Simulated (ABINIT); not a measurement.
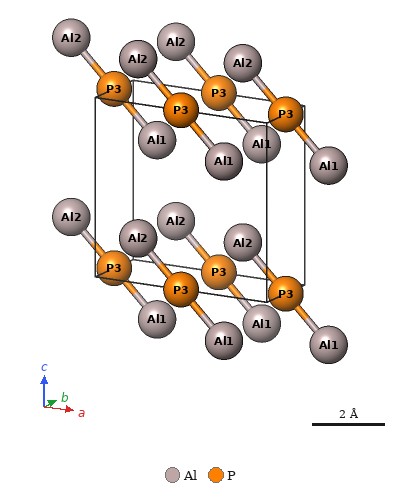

**Figure 1.** The input geometry (ball-and-stick view of the cell 2 times as large as that of the calculation, set on its symmetry axes, seen slightly off an axis; atoms are numbered from 1 in the order of the input). An atom can appear more than once, as a periodic image. Near neighbours in the periodic cell (some may lie outside the picture): Al has 1 P at 1.87 Å; P has 2 Al at 1.87 Å.

**Phonon calculation, with input and output: Al$_{2}$P (part 1 of 2)**

System: Al$_{2}$P (C2/m, 3 atoms in the cell).
Method: Kohn-Sham DFT of a periodic cell, PBE with D3, PseudoDojo NC SR PBE v0.4.1 standard, no spin polarisation (ABINIT 10.8.3).

The structure was made by swapping elements on the sites of another compound; it need not be a known phase.

What the program printed
```
.Version 10.8.3 of ABINIT
 DATASET    1 : space group C2/m (# 12); Bravais mC (1-face-center monocl.)
================================================================================
 Values of the parameters that define the memory need for DATASET  1.
     intxc =       0    ionmov =       0      iscf =       7    lmnmax =       6
     lnmax =       6     mgfft =      36  mpssoang =       3    mqgrid =    3001
     natom =       3  nloc_mem =       1    nspden =       1   nspinor =       1
    nsppol =       1      nsym =       4    n1xccc =    2501    ntypat =       2
    occopt =       3   xclevel =       2
       mpw =         896          nfft =       20736          nkpt =          24
================================================================================
================================================================================

 DATASET    2 : space group C2/m (# 12); Bravais mC (1-face-center monocl.)
================================================================================
 Values of the parameters that define the memory need for DATASET  2 (RF).
     intxc =       0      iscf =       7    lmnmax =       6     lnmax =       6
     mgfft =      36  mpssoang =       3    mqgrid =    3001     natom =       3
  nloc_mem =       1    nspden =       1   nspinor =       1    nsppol =       1
      nsym =       4    n1xccc =    2501    ntypat =       2    occopt =       3
   xclevel =       2
      nfft =       20736          nkpt =          36
================================================================================
================================================================================

--------------------------------------------------------------------------------
------------- Echo of variables that govern the present computation ------------
--------------------------------------------------------------------------------
 -outvars: echo values of preprocessed input variables --------
            acell      5.7415598811E+00  5.7415598811E+00  9.5281635411E+00 Bohr
              amu      2.69815390E+01  3.09737620E+01
          chkprim           0
      chksymtnons           0
             ecut      1.60000000E+01 Hartree
           getwfk1          0
           getwfk2          1
              ixc          11
           jdtset        1    2
           kptopt1          1
           kptopt2          2
         kptrlatt        4    0    0      0    4    0      0    0    4
          kptrlen      2.29662395E+01
            natom           3
            nband1         14
            nband2         14
           nbdbuf1          4
           nbdbuf2          2
           ndtset           2
            ngfft          24      24      36
             nkpt1         24
             nkpt2         36
            nline1          6
            nline2          1
             nqpt1          0
             nqpt2          1
            nstep          80
             nsym           4
           ntypat           2
           occopt           3
        optdriver1          0
        optdriver2          1
           prtden           0
        prtebands           0
           prteig           0
            prtwf1          1
            prtwf2          0
           rfphon1          0
           rfphon2          1
            rprim      8.2975344310E-01 -5.5813011360E-01  0.0000000000E+00
                       8.2975344310E-01  5.5813011360E-01  0.0000000000E+00
                      -9.5845236200E-02  0.0000000000E+00  9.9539624810E-01
          spgroup          12
           tolsym      1.00000000E-06
           tolvrs1     1.00000000E-15
           tolvrs2     1.00000000E-05
           tolwfr1     1.00000000E-14
           tolwfr2     0.00000000E+00
           tsmear      1.83747000E-03 Hartree
            typat      1  1  2
           vdw_xc           6
           xangst      3.4191181027E+00  0.0000000000E+00  3.7641558650E+00
                       1.1397060342E+00  0.0000000000E+00  1.2547186217E+00
                       2.5210420784E+00  0.0000000000E+00  0.0000000000E+00
            xcart      6.4611968063E+00  0.0000000000E+00  7.1132236801E+00
                       2.1537322688E+00  0.0000000000E+00  2.3710745600E+00
                       4.7640790801E+00  0.0000000000E+00  0.0000000000E+00
             xred      7.5000000000E-01  7.5000000000E-01  7.5000000000E-01
                       2.5000000000E-01  2.5000000000E-01  2.5000000000E-01
                       5.0000000000E-01  5.0000000000E-01  0.0000000000E+00
            znucl       13.00000   15.00000

================================================================================

 chkinp: Checking input parameters for consistency, jdtset=   1.

 chkinp: Checking input parameters for consistency, jdtset=   2.

================================================================================
== DATASET  1 ==================================================================

--- !DatasetInfo
iteration_state: {dtset: 1, }
dimensions: {natom: 3, nkpt: 24, mband: 14, nsppol: 1, nspinor: 1, nspden: 1, mpw: 896, }
cutoff_energies: {ecut:  16.0, pawecutdg:  -1.0, }
electrons: {nelect:   1.10000000E+01, charge:   0.00000000E+00, occopt:   3.00000000E+00, tsmear:   1.83747000E-03, }
meta: {optdriver: 0, ionmov: 0, optcell: 0, iscf: 7, paral_kgb: 0, }
...

 Exchange-correlation functional for the present dataset will be:
  GGA: Perdew-Burke-Ernzerhof functional - ixc=11
  J.P.Perdew, K.Burke, M.Ernzerhof, PRL 77, 3865 (1996)

 Real(R)+Recip(G) space primitive vectors, cartesian coordinates (Bohr,Bohr^-1):
 R(1)=  4.7640791 -3.2045375  0.0000000  G(1)=  0.1049521 -0.1560288  0.0101057
 R(2)=  4.7640791  3.2045375  0.0000000  G(2)=  0.1049521  0.1560288  0.0101057
 R(3)= -0.9132291  0.0000000  9.4842982  G(3)=  0.0000000  0.0000000  0.1054374
 Unit cell volume ucvol=  2.8958730E+02 bohr^3
 Angles (23,13,12)=  9.45614308E+01  9.45614308E+01  6.78531621E+01 degrees

 getcut: wavevector=  0.0000  0.0000  0.0000  ngfft=  24  24  36
         ecut(hartree)=     16.000   => boxcut(ratio)=   2.09855

--- Pseudopotential description ------------------------------------------------
- pspini: atom type   1  psp file is ./Al.upf
  13.00000   3.00000  171031                  znucl, zion, pspdat
12 -101130 2 -1 1876                          pspcod,pspxc,lmax,lloc,mmax
     nproj     2     2     2

- pspini: atom type   2  psp file is ./P.upf
  15.00000   5.00000  171031                  znucl, zion, pspdat
12 -101130 2 -1 1298                          pspcod,pspxc,lmax,lloc,mmax
     nproj     2     2     2

   1.78441066E+02                                ecore*ucvol(ha*bohr**3)
--------------------------------------------------------------------------------

================================================================================

--- !BeginCycle
iteration_state: {dtset: 1, }
solver: {iscf: 7, nstep: 80, nline: 6, wfoptalg: 0, }
tolerances: {tolwfr: 1.00E-14, tolvrs: 1.00E-15, }
...

     iter   Etot(hartree)      deltaE(h)  residm     vres2
 ETOT  1  -11.350390213562    -1.135E+01 7.000E-03 2.415E+02
 ETOT  2  -11.408220321581    -5.783E-02 4.262E-06 1.707E+00
 ETOT  3  -11.408997742696    -7.774E-04 3.673E-05 3.182E-01
 ETOT  4  -11.409055750564    -5.801E-05 2.634E-06 1.093E-02
 ETOT  5  -11.409058118933    -2.368E-06 7.561E-08 2.988E-04
 ETOT  6  -11.409058175803    -5.687E-08 2.343E-09 1.976E-06
 ETOT  7  -11.409058176156    -3.531E-10 2.539E-11 7.926E-08
 ETOT  8  -11.409058176172    -1.647E-11 5.288E-13 1.183E-09
 ETOT  9  -11.409058176172    -2.043E-13 9.905E-15 8.104E-13
 ETOT 10  -11.409058176172     7.105E-14 7.573E-15 2.412E-14
 ETOT 11  -11.409058176172    -5.151E-14 7.564E-15 2.174E-16

 At SCF step   11  max residual=  7.56E-15 < tolwfr=  1.00E-14 AND vres2   =  2.17E-16 < tolvrs=  1.00E-15 =>converged.

 Cartesian components of stress tensor (hartree/bohr^3)
  sigma(1 1)= -3.35090521E-03  sigma(3 2)=  0.00000000E+00
  sigma(2 2)= -6.80677587E-04  sigma(3 1)=  2.26434653E-03
  sigma(3 3)= -2.19770624E-03  sigma(2 1)=  0.00000000E+00

--- !ResultsGS
iteration_state: {dtset: 1, }
comment   : Summary of ground state results
lattice_vectors:
- [  4.7640791,  -3.2045375,   0.0000000, ]
- [  4.7640791,   3.2045375,   0.0000000, ]
- [ -0.9132291,   0.0000000,   9.4842982, ]
lattice_lengths: [   5.74156,    5.74156,    9.52816, ]
lattice_angles: [ 94.561,  94.561,  67.853, ] # degrees, (23, 13, 12)
lattice_volume:   2.8958730E+02
convergence: {deltae: -5.151E-14, res2:  2.174E-16, residm:  7.564E-15, diffor: null, }
etotal    :  -1.14090582E+01
entropy   :   0.00000000E+00
fermie    :   3.07279114E-01
cartesian_stress_tensor: # hartree/bohr^3
- [ -3.35090521E-03,   0.00000000E+00,   2.26434653E-03, ]
- [  0.00000000E+00,  -6.80677587E-04,   0.00000000E+00, ]
- [  2.26434653E-03,   0.00000000E+00,  -2.19770624E-03, ]
pressure_GPa:   6.1091E+01
xred      :
- [  7.5000E-01,   7.5000E-01,   7.5000E-01, Al]
- [  2.5000E-01,   2.5000E-01,   2.5000E-01, Al]
- [  5.0000E-01,   5.0000E-01,   0.0000E+00,  P]
cartesian_forces: # hartree/bohr
- [  1.39714613E-01,   5.23277791E-18,  -1.63008993E-01, ]
- [ -1.39714613E-01,  -5.23277791E-18,   1.63008993E-01, ]
- [ -0.00000000E+00,  -0.00000000E+00,  -0.00000000E+00, ]
force_length_stats: {min:   0.00000000E+00, max:   2.14690720E-01, mean:   1.43127146E-01, }
...

 Integrated electronic density in atomic spheres:
 ------------------------------------------------
 Atom  Sphere_radius  Integrated_density
    1        2.00000          1.11305548
    2        2.00000          1.11305548
    3        2.00000          3.34164821
================================================================================

 ----iterations are completed or convergence reached----

 Mean square residual over all n,k,spin=   29.697E-16; max=  75.643E-16
 reduced coordinates (array xred) for    3 atoms
       0.750000000000      0.750000000000      0.750000000000
       0.250000000000      0.250000000000      0.250000000000
       0.500000000000      0.500000000000      0.000000000000
 rms dE/dt=  9.0518E-01; max dE/dt=  1.6736E+00; dE/dt below (all hartree)
    1      -0.665611465774     -0.665611465774      1.673617357832
    2       0.665611465774      0.665611465774     -1.673617357832
    3       0.000000000000      0.000000000000      0.000000000000

 cartesian coordinates (angstrom) at end:
    1      3.41911810273343     0.00000000000000     3.76415586499529
    2      1.13970603424448     0.00000000000000     1.25471862166510
    3      2.52104207842234     0.00000000000000     0.00000000000000

 cartesian forces (hartree/bohr) at end:
    1      0.13971461316690     0.00000000000000    -0.16300899342581
    2     -0.13971461316690    -0.00000000000000     0.16300899342581
    3     -0.00000000000000    -0.00000000000000    -0.00000000000000
 frms,max,avg= 1.0120618E-01 1.6300899E-01   0.000E+00  0.000E+00  0.000E+00 h/b

 cartesian forces (eV/Angstrom) at end:
    1      7.18441427056928     0.00000000000000    -8.38225946487431
    2     -7.18441427056928    -0.00000000000000     8.38225946487431
    3     -0.00000000000000    -0.00000000000000    -0.00000000000000
 frms,max,avg= 5.2042308E+00 8.3822595E+00   0.000E+00  0.000E+00  0.000E+00 e/A
 length scales=  5.741559881100  5.741559881100  9.528163541100 bohr
              =  3.038302642052  3.038302642052  5.042087004286 angstroms
 Fermi (or HOMO) energy (hartree) =   0.30728   Average Vxc (hartree)=  -0.38439
 Eigenvalues (hartree) for nkpt=  24  k points:
 kpt#   1, nband= 14, wtk=  0.01563, kpt=  0.0000  0.0000  0.0000 (reduced coord)
  -0.26862    0.00702    0.07893    0.28389    0.28842    0.40380    0.43602    0.54265
   0.55065    0.56797    0.64156    0.65737    0.66330    0.67863
      occupation numbers for kpt#   1
   2.00000    2.00000    2.00000    1.99999    1.99993    0.00000    0.00000    0.00000
   0.00000    0.00000    0.00000    0.00000    0.00000    0.00000
 prteigrs : prtvol=0 or 1, do not print more k-points.

--- !EnergyTerms
iteration_state     : {dtset: 1, }
comment             : Components of total free energy in Hartree
kinetic             :  4.97576099626517E+00
hartree             :  1.67369750515986E+00
xc                  : -4.49500616335448E+00
Ewald energy        : -1.14869156849993E+01
psp_core            :  6.16190922158973E-01
local_psp           : -4.67952266448532E+00
non_local_psp       :  2.01224253555234E+00
VdWaals_dft_d       : -2.51939956172599E-02
internal            : -1.14087465493200E+01
'-kT*entropy'       : -3.11626852417236E-04
total_energy        : -1.14090581761724E+01
total_energy_eV     : -3.10456288734695E+02
band_energy         :  9.05655134059517E-01
...

 Cartesian components of stress tensor (hartree/bohr^3)
  sigma(1 1)= -3.35090521E-03  sigma(3 2)=  0.00000000E+00
  sigma(2 2)= -6.80677587E-04  sigma(3 1)=  2.26434653E-03
  sigma(3 3)= -2.19770624E-03  sigma(2 1)=  0.00000000E+00

-Cartesian components of stress tensor (GPa)         [Pressure=  6.1091E+01 GPa]
- sigma(1 1)= -9.85870349E+01  sigma(3 2)=  0.00000000E+00
- sigma(2 2)= -2.00262260E+01  sigma(3 1)=  6.66193750E+01
- sigma(3 3)= -6.46587500E+01  sigma(2 1)=  0.00000000E+00

================================================================================
== DATASET  2 ==================================================================

--- !DatasetInfo
iteration_state: {dtset: 2, }
dimensions: {natom: 3, nkpt: 36, mband: 14, nsppol: 1, nspinor: 1, nspden: 1, mpw: 897, }
cutoff_energies: {ecut:  16.0, pawecutdg:  -1.0, }
electrons: {nelect:   1.10000000E+01, charge:   0.00000000E+00, occopt:   3.00000000E+00, tsmear:   1.83747000E-03, }
meta: {optdriver: 1, rfphon: 1, }
...

 mkfilename : getwfk/=0, take file _WFK from output of DATASET   1.

 Exchange-correlation functional for the present dataset will be:
  GGA: Perdew-Burke-Ernzerhof functional - ixc=11
  J.P.Perdew, K.Burke, M.Ernzerhof, PRL 77, 3865 (1996)

 Real(R)+Recip(G) space primitive vectors, cartesian coordinates (Bohr,Bohr^-1):
 R(1)=  4.7640791 -3.2045375  0.0000000  G(1)=  0.1049521 -0.1560288  0.0101057
 R(2)=  4.7640791  3.2045375  0.0000000  G(2)=  0.1049521  0.1560288  0.0101057
 R(3)= -0.9132291  0.0000000  9.4842982  G(3)=  0.0000000  0.0000000  0.1054374
 Unit cell volume ucvol=  2.8958730E+02 bohr^3
 Angles (23,13,12)=  9.45614308E+01  9.45614308E+01  6.78531621E+01 degrees
 setup1 : take into account q-point for computing boxcut.

 getcut: wavevector=  0.0000  0.0000  0.0000  ngfft=  24  24  36
         ecut(hartree)=     16.000   => boxcut(ratio)=   2.09855
--------------------------------------------------------------------------------

 ==>  initialize data related to q vector <==

 The list of irreducible perturbations for this q vector is:
    1)    idir= 1    ipert=   1
    2)    idir= 3    ipert=   1
    3)    idir= 1    ipert=   3
    4)    idir= 3    ipert=   3

================================================================================

 The perturbation idir=   2  ipert=   1 is
 symmetric of a previously calculated perturbation.
 So, its SCF calculation is not needed.
```

Time and hardware: the PBE+D3 phonon run behind this took 63 s (wall time) on one thread of Arm Neoverse V1. The host was shared with other jobs, which can slow a run.
